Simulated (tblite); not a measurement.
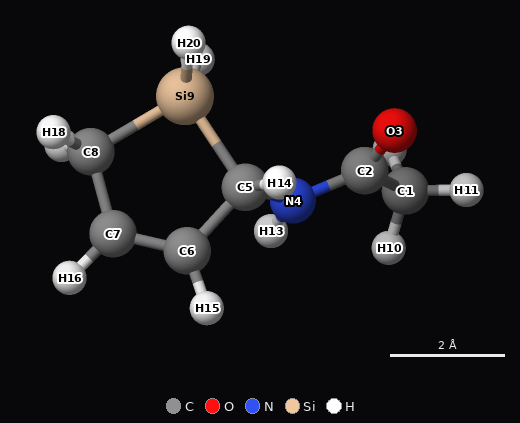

**Figure 1.** The starting structure (ball-and-stick view, seen at a tilt; atoms are numbered from 1 in the order of the input). Bond lengths as drawn: C–C 1.34 to 1.52 Å, C–H 1.08 to 1.10 Å, C–N 1.37 to 1.45 Å, C–O 1.23 Å, C–Si 1.92 to 1.94 Å, H–N 1.01 Å and H–Si 1.48 to 1.50 Å.

## Geometry relaxation, with input and output: C₆H₁₁NOSi (part 1 of 4)

C₆H₁₁NOSi, computed with GFN2-xTB geometry optimisation, gas phase (tblite 0.8.0).

It belongs to a series of runs on one base structure; here: H on C replaced by NHCOCH3.

**Input**
```
{"job": {"kind": "relax", "xc": "GFN2-xTB", "basis": "xTB"}, "charge": 0, "multiplicity": 1}
C      3.267200    -0.718800     0.176000
C      2.143300     0.145000     0.711200
O      2.360700     1.232800     1.234700
N      0.894900    -0.397400     0.549300
C     -0.300000     0.287100     1.003600
C     -1.386500    -0.745000     1.212100
C     -2.490100    -0.692400     0.450700
C     -2.600500     0.400300    -0.580500
Si    -0.984200     1.419700    -0.410300
H      3.020100    -1.779400     0.294900
H      4.179100    -0.506400     0.721300
H      3.397400    -0.491900    -0.881200
H      0.790300    -1.279100     0.070100
H     -0.105200     0.872400     1.899300
H     -1.260700    -1.482700     1.994500
H     -3.303800    -1.405900     0.591900
H     -2.677000    -0.029100    -1.585400
H     -3.478800     1.021600    -0.387700
H     -0.186800     1.350000    -1.660700
H     -1.284500     2.810100     0.050700
```

The first line tells a small driver script what to run in tblite; the rest is the geometry in Å.

Hardware: 1 CPU thread, shared host.

Launched with:
```bash
OMP_NUM_THREADS=1 python <driver script> task.json out
```

**The program's output**
```
step      E/eV     max force
  0    -738.72678    1.563
  1    -738.78642    0.739
  2    -738.81496    0.552
  3    -738.83520    0.285
  4    -738.84304    0.355
  5    -738.84759    0.174
  6    -738.85098    0.181
  7    -738.85438    0.141
  8    -738.85666    0.108
  9    -738.85769    0.081
 10    -738.85824    0.045
 11    -738.85860    0.040
 12    -738.85887    0.032
 13    -738.85910    0.036
 14    -738.85934    0.037
 15    -738.85958    0.048
 16    -738.85984    0.044
 17    -738.86007    0.038
 18    -738.86025    0.034
 19    -738.86039    0.037
 20    -738.86053    0.037
 21    -738.86067    0.029
 22    -738.86082    0.029
 23    -738.86098    0.031
 24    -738.86115    0.037
 25    -738.86135    0.037
 26    -738.86157    0.039
 27    -738.86176    0.031
 28    -738.86191    0.031
 29    -738.86205    0.033
 30    -738.86220    0.029
 31    -738.86235    0.028
 32    -738.86247    0.024
 33    -738.86258    0.027
 34    -738.86269    0.026
 35    -738.86280    0.021
 36    -738.86289    0.020
 37    -738.86296    0.016
 38    -738.86301    0.020
 39    -738.86307    0.018
 40    -738.86313    0.021
 41    -738.86318    0.022
 42    -738.86324    0.020
 43    -738.86332    0.024
 44    -738.86342    0.024
 45    -738.86352    0.032
 46    -738.86361    0.029
 47    -738.86369    0.019
 48    -738.86377    0.024
 49    -738.86387    0.024
 50    -738.86397    0.029
 51    -738.86407    0.023
 52    -738.86417    0.023
 53    -738.86431    0.031
 54    -738.86451    0.040
 55    -738.86476    0.053
 56    -738.86502    0.045
 57    -738.86524    0.031
 58    -738.86547    0.037
 59    -738.86577    0.041
 60    -738.86614    0.055
 61    -738.86649    0.046
 62    -738.86676    0.041
 63    -738.86670    0.086
 64    -738.86718    0.052
 65    -738.86742    0.039
 66    -738.86801    0.042
 67    -738.86827    0.038
 68    -738.86854    0.042
 69    -738.86877    0.033
 70    -738.86898    0.029
 71    -738.86917    0.022
 72    -738.86930    0.027
 73    -738.86938    0.028
 74    -738.86948    0.022
 75    -738.86956    0.018
 76    -738.86965    0.028
 77    -738.86972    0.029
 78    -738.86977    0.022
 79    -738.86981    0.021
 80    -738.86987    0.020
 81    -738.86993    0.024
 82    -738.87002    0.025
 83    -738.87011    0.026
 84    -738.87023    0.023
 85    -738.87036    0.024
 86    -738.87050    0.030
 87    -738.87066    0.040
 88    -738.87078    0.047
 89    -738.87098    0.032
 90    -738.87114    0.032
 91    -738.87143    0.035
 92    -738.87159    0.037
 93    -738.87188    0.037
 94    -738.87254    0.139
 95    -738.87272    0.075
 96    -738.87307    0.052
 97    -738.87331    0.057
 98    -738.87362    0.059
 99    -738.87534    0.109
100    -738.87661    0.094
101    -738.87100    0.812
102    -738.87948    0.143
103    -738.88160    0.097
104    -738.88334    0.537
105    -738.88611    0.146
106    -738.89010    0.153
107    -738.89502    0.548
108    -738.89816    0.269
109    -738.90486    0.311
110    -738.90695    0.631
111    -738.91384    0.190
112    -738.91913    0.379
113    -738.92890    0.364
114    -738.93044    0.586
115    -738.93656    0.423
116    -738.94213    0.313
117    -738.94920    0.227
118    -738.95831    0.678
119    -738.96809    0.364
120    -738.97781    0.223
121    -738.99207    0.586
122    -739.00677    0.209
123    -739.01631    0.393
124    -739.02775    0.453
125    -739.03717    0.277
126    -739.04962    0.440
127    -739.06387    0.285
128    -739.07969    0.290
129    -739.09017    0.693
130    -739.10135    0.312
131    -739.11007    0.155
132    -739.11456    0.164
133    -739.11843    0.122
134    -739.12124    0.126
135    -739.12288    0.088
136    -739.12378    0.062
137    -739.12457    0.055
138    -739.12537    0.057
139    -739.12599    0.055
140    -739.12657    0.050
141    -739.12706    0.053
142    -739.12752    0.050
143    -739.12795    0.047
144    -739.12833    0.052
145    -739.12863    0.041
146    -739.12886    0.045
147    -739.12907    0.039
148    -739.12924    0.030
149    -739.12937    0.021
150    -739.12946    0.020
151    -739.12954    0.023
152    -739.12964    0.020
153    -739.12974    0.025
154    -739.12984    0.022
155    -739.12993    0.020
156    -739.12999    0.018
157    -739.13004    0.014
158    -739.13008    0.015
159    -739.13012    0.012
160    -739.13014    0.009
```

**Trajectory as extended XYZ (Å, eV, eV/Å), 41 of the 161 frames kept, from step=0 to step=160**
```
20
Properties=species:S:1:pos:R:3:forces:R:3 step=0 energy=-738.72678
C     3.2672   -0.7188    0.1760   -0.3510  -0.4070   0.0080
C     2.1433    0.1450    0.7112   -0.2630   0.3390   0.2770
O     2.3607    1.2328    1.2347   -0.6220  -0.8570  -0.3970
N     0.8949   -0.3974    0.5493    1.3140   0.6140   0.5830
C    -0.3000    0.2871    1.0036   -0.7080  -0.2300  -0.8440
C    -1.3865   -0.7450    1.2121   -0.8050   0.3820  -0.3350
C    -2.4901   -0.6924    0.4507    0.7360   0.0440   0.5740
C    -2.6005    0.4003   -0.5805    0.2630  -0.0920   0.0780
Si   -0.9842    1.4197   -0.4103   -0.1850   0.4470   0.0320
H     3.0201   -1.7794    0.2949    0.1070   0.1880  -0.1130
H     4.1791   -0.5064    0.7213    0.0630   0.1060  -0.0750
H     3.3974   -0.4919   -0.8812    0.1190  -0.0500   0.0540
H     0.7903   -1.2791    0.0701   -0.0550   0.1460   0.0830
H    -0.1052    0.8724    1.8993    0.3140  -0.2570   0.1690
H    -1.2607   -1.4827    1.9945    0.0670   0.0270  -0.1120
H    -3.3038   -1.4059    0.5919    0.2370   0.2630  -0.1780
H    -2.6770   -0.0291   -1.5854   -0.2940   0.0400   0.1960
H    -3.4788    1.0216   -0.3877   -0.0100  -0.2590  -0.1560
H    -0.1868    1.3500   -1.6607   -0.1190   0.0510   0.3670
H    -1.2845    2.8101    0.0507    0.1900  -0.4950  -0.2120
20
Properties=species:S:1:pos:R:3:forces:R:3 step=4 energy=-738.84304
C     3.2603   -0.7286    0.1773   -0.0390  -0.0310   0.0090
C     2.1448    0.1396    0.7164   -0.1240   0.2760   0.1860
O     2.3300    1.2265    1.2316   -0.0420  -0.1010  -0.0650
N     0.9136   -0.3906    0.5787   -0.0060  -0.1120   0.0620
C    -0.3130    0.2874    0.9722    0.0670  -0.0020   0.0600
C    -1.3969   -0.7269    1.2160    0.1050   0.0750  -0.0440
C    -2.4795   -0.6814    0.4585    0.0220   0.0670  -0.0050
C    -2.5881    0.3982   -0.5751   -0.0770   0.0320  -0.0780
Si   -0.9967    1.4352   -0.4133   -0.0010  -0.1550   0.0220
H     3.0239   -1.7826    0.2877    0.0220  -0.0470  -0.0310
H     4.1761   -0.5012    0.7113    0.0640   0.0270   0.0020
H     3.4049   -0.4973   -0.8757    0.0230  -0.0240  -0.0300
H     0.7940   -1.2563    0.0818    0.0010  -0.0910  -0.0650
H    -0.0895    0.8402    1.8899    0.0790  -0.0470   0.0040
H    -1.2550   -1.4757    1.9828    0.0690   0.0420  -0.0110
H    -3.2892   -1.3872    0.5786   -0.0370   0.0380  -0.0610
H    -2.6998   -0.0303   -1.5712   -0.1050  -0.0940   0.0050
H    -3.4792    0.9984   -0.3983   -0.1080  -0.0570   0.0000
H    -0.1938    1.3556   -1.6339    0.0610   0.0460   0.0160
H    -1.2718    2.7877    0.0392    0.0260   0.1570   0.0220
20
Properties=species:S:1:pos:R:3:forces:R:3 step=8 energy=-738.85666
C     3.2559   -0.7278    0.1813    0.0600   0.0140  -0.0080
C     2.1370    0.1445    0.7264    0.0640  -0.0710  -0.0500
O     2.3173    1.2337    1.2330   -0.0530  -0.0720  -0.0300
N     0.9145   -0.4076    0.5942    0.0060   0.0000   0.0000
C    -0.3055    0.2864    0.9728    0.0130   0.0140   0.0280
C    -1.3914   -0.7182    1.2121   -0.0230  -0.0190   0.0170
C    -2.4761   -0.6710    0.4585   -0.0530  -0.0080  -0.0470
C    -2.5977    0.4003   -0.5823   -0.0140   0.0120   0.0060
Si   -0.9999    1.4310   -0.4107    0.0020   0.0810  -0.0290
H     3.0279   -1.7875    0.2827    0.0050   0.0700   0.0290
H     4.1791   -0.4978    0.7070   -0.0240  -0.0040   0.0070
H     3.4073   -0.5022   -0.8745   -0.0460   0.0180   0.0380
H     0.7971   -1.2630    0.0753    0.0270  -0.0010  -0.0070
H    -0.0720    0.8298    1.8929    0.0260   0.0210   0.0040
H    -1.2422   -1.4658    1.9772    0.0200  -0.0110   0.0130
H    -3.2888   -1.3751    0.5671   -0.0140  -0.0070   0.0170
H    -2.7222   -0.0472   -1.5697   -0.0270  -0.0250   0.0100
H    -3.4986    0.9861   -0.4006   -0.0340  -0.0030  -0.0080
H    -0.1843    1.3641   -1.6254    0.0330   0.0200   0.0200
H    -1.2624    2.7978    0.0372    0.0330  -0.0300  -0.0120
20
Properties=species:S:1:pos:R:3:forces:R:3 step=12 energy=-738.85887
C     3.2600   -0.7263    0.1817   -0.0100   0.0010   0.0050
C     2.1381    0.1385    0.7240   -0.0230   0.0100   0.0100
O     2.3105    1.2285    1.2304    0.0080   0.0160   0.0060
N     0.9148   -0.4127    0.5956   -0.0110  -0.0120  -0.0230
C    -0.3039    0.2870    0.9738   -0.0140  -0.0150  -0.0240
C    -1.3932   -0.7171    1.2119    0.0020   0.0060   0.0060
C    -2.4781   -0.6701    0.4567   -0.0010  -0.0020   0.0260
C    -2.6015    0.4023   -0.5836   -0.0030  -0.0140   0.0150
Si   -1.0003    1.4340   -0.4123   -0.0020  -0.0190   0.0070
H     3.0296   -1.7829    0.2860    0.0150  -0.0210   0.0170
H     4.1805   -0.4962    0.7088    0.0150   0.0190   0.0060
H     3.4028   -0.4996   -0.8731    0.0020   0.0170  -0.0140
H     0.8001   -1.2655    0.0727   -0.0140  -0.0220  -0.0140
H    -0.0653    0.8305    1.8936    0.0020  -0.0010  -0.0240
H    -1.2382   -1.4650    1.9768   -0.0140   0.0020  -0.0140
H    -3.2914   -1.3741    0.5670    0.0030   0.0040   0.0100
H    -2.7298   -0.0527   -1.5677    0.0000   0.0100   0.0040
H    -3.5064    0.9836   -0.4023    0.0050   0.0060  -0.0050
H    -0.1772    1.3689   -1.6217    0.0220   0.0130   0.0060
H    -1.2564    2.7995    0.0362    0.0150   0.0040   0.0000
20
Properties=species:S:1:pos:R:3:forces:R:3 step=16 energy=-738.85984
C     3.2616   -0.7251    0.1831   -0.0060   0.0050   0.0080
C     2.1350    0.1362    0.7236    0.0130  -0.0030  -0.0050
O     2.3066    1.2267    1.2296   -0.0290  -0.0080   0.0050
N     0.9126   -0.4171    0.5894    0.0110   0.0070  -0.0090
C    -0.3050    0.2842    0.9691    0.0150  -0.0070   0.0020
C    -1.3947   -0.7160    1.2134   -0.0020  -0.0200  -0.0090
C    -2.4810   -0.6694    0.4610   -0.0120   0.0120  -0.0090
C    -2.6039    0.4013   -0.5808   -0.0010   0.0170  -0.0130
Si   -1.0010    1.4323   -0.4134    0.0020   0.0100  -0.0120
H     3.0357   -1.7832    0.2925    0.0250   0.0140  -0.0150
H     4.1827   -0.4902    0.7102   -0.0310   0.0160  -0.0230
H     3.4001   -0.4942   -0.8730    0.0080  -0.0260   0.0350
H     0.7985   -1.2716    0.0682   -0.0030   0.0060   0.0010
H    -0.0613    0.8304    1.8857    0.0020  -0.0030  -0.0090
H    -1.2398   -1.4659    1.9750    0.0010  -0.0110   0.0210
H    -3.2934   -1.3739    0.5712   -0.0100   0.0020   0.0170
H    -2.7332   -0.0530   -1.5648    0.0090  -0.0100  -0.0050
H    -3.5086    0.9842   -0.4042    0.0040   0.0120   0.0160
H    -0.1675    1.3750   -1.6168   -0.0020  -0.0010   0.0050
H    -1.2486    2.8000    0.0356    0.0030  -0.0110   0.0000
20
Properties=species:S:1:pos:R:3:forces:R:3 step=20 energy=-738.86053
C     3.2615   -0.7234    0.1856    0.0130   0.0020  -0.0050
C     2.1328    0.1343    0.7230   -0.0140  -0.0010   0.0000
O     2.2986    1.2248    1.2309   -0.0080  -0.0010   0.0080
N     0.9121   -0.4194    0.5827   -0.0110  -0.0080   0.0010
C    -0.3047    0.2803    0.9648   -0.0140   0.0000   0.0000
C    -1.3955   -0.7187    1.2127    0.0030   0.0010  -0.0030
C    -2.4843   -0.6675    0.4634    0.0080  -0.0070   0.0000
C    -2.6055    0.4027   -0.5805    0.0030  -0.0090   0.0070
Si   -1.0007    1.4313   -0.4154    0.0050  -0.0050   0.0060
H     3.0449   -1.7825    0.2947    0.0010  -0.0080   0.0060
H     4.1809   -0.4811    0.7087    0.0200   0.0220   0.0220
H     3.4002   -0.4952   -0.8692    0.0040  -0.0080  -0.0300
H     0.7970   -1.2754    0.0646    0.0100  -0.0050  -0.0080
H    -0.0583    0.8295    1.8785    0.0000  -0.0100   0.0110
H    -1.2415   -1.4679    1.9766   -0.0030   0.0100  -0.0090
H    -3.2967   -1.3719    0.5777   -0.0090   0.0260   0.0030
H    -2.7338   -0.0546   -1.5635   -0.0040   0.0030   0.0020
H    -3.5088    0.9876   -0.4027    0.0080   0.0050  -0.0010
H    -0.1608    1.3790   -1.6135   -0.0050  -0.0090  -0.0160
H    -1.2426    2.7988    0.0356   -0.0070   0.0000   0.0060
20
Properties=species:S:1:pos:R:3:forces:R:3 step=24 energy=-738.86115
C     3.2651   -0.7204    0.1865   -0.0050   0.0100  -0.0030
C     2.1288    0.1315    0.7217    0.0180   0.0000  -0.0060
O     2.2877    1.2212    1.2341    0.0150  -0.0060  -0.0010
N     0.9097   -0.4237    0.5767    0.0200  -0.0150   0.0010
C    -0.3059    0.2764    0.9615    0.0240  -0.0080   0.0000
C    -1.3961   -0.7210    1.2111   -0.0110   0.0130   0.0110
C    -2.4862   -0.6664    0.4648   -0.0130   0.0140   0.0050
C    -2.6056    0.4032   -0.5795    0.0070   0.0070  -0.0050
Si   -0.9988    1.4297   -0.4168    0.0010   0.0030  -0.0050
H     3.0554   -1.7817    0.2985    0.0130   0.0250   0.0240
H     4.1821   -0.4662    0.7115   -0.0220  -0.0050  -0.0200
H     3.4016   -0.4995   -0.8715    0.0050   0.0070   0.0180
H     0.7982   -1.2801    0.0588   -0.0070  -0.0100  -0.0120
H    -0.0558    0.8248    1.8750   -0.0060  -0.0160   0.0070
H    -1.2435   -1.4678    1.9768    0.0020  -0.0060   0.0000
H    -3.3039   -1.3630    0.5852   -0.0130   0.0020  -0.0050
H    -2.7355   -0.0553   -1.5616   -0.0090   0.0090  -0.0020
H    -3.5063    0.9922   -0.4010    0.0060  -0.0060  -0.0060
H    -0.1571    1.3798   -1.6148   -0.0180  -0.0110  -0.0040
H    -1.2392    2.7968    0.0374   -0.0060  -0.0060   0.0010
20
Properties=species:S:1:pos:R:3:forces:R:3 step=28 energy=-738.86191
C     3.2689   -0.7146    0.1868    0.0070  -0.0070   0.0060
C     2.1268    0.1280    0.7189   -0.0050  -0.0030   0.0030
O     2.2784    1.2156    1.2382    0.0090   0.0010  -0.0100
N     0.9106   -0.4332    0.5699   -0.0060   0.0050   0.0130
C    -0.3033    0.2690    0.9571   -0.0120  -0.0080   0.0010
C    -1.3992   -0.7213    1.2113    0.0010  -0.0180  -0.0110
C    -2.4914   -0.6617    0.4683   -0.0030   0.0090   0.0020
C    -2.6042    0.4051   -0.5790   -0.0140   0.0110  -0.0040
Si   -0.9954    1.4275   -0.4184    0.0050  -0.0120   0.0110
H     3.0716   -1.7759    0.3106   -0.0020  -0.0120   0.0130
H     4.1808   -0.4471    0.7114    0.0280   0.0090  -0.0090
H     3.4051   -0.5027   -0.8723   -0.0020   0.0140  -0.0010
H     0.7989   -1.2880    0.0484    0.0060   0.0190   0.0030
H    -0.0536    0.8141    1.8730    0.0160  -0.0080  -0.0080
H    -1.2463   -1.4686    1.9765   -0.0090  -0.0040   0.0070
H    -3.3163   -1.3494    0.5931    0.0050   0.0010  -0.0020
H    -2.7399   -0.0537   -1.5600    0.0050  -0.0020  -0.0060
H    -3.5018    0.9975   -0.4007   -0.0180   0.0180  -0.0030
H    -0.1580    1.3770   -1.6190   -0.0120  -0.0070  -0.0060
H    -1.2370    2.7928    0.0403    0.0010  -0.0040  -0.0010
```

The GFN2-xTB geometry optimisation behind this (20 atoms in its input) took 1.2 s of wall time on one thread of Intel Xeon 6975P-C, with a peak memory of 0.18 GiB. The machine was shared, so the time is rough.
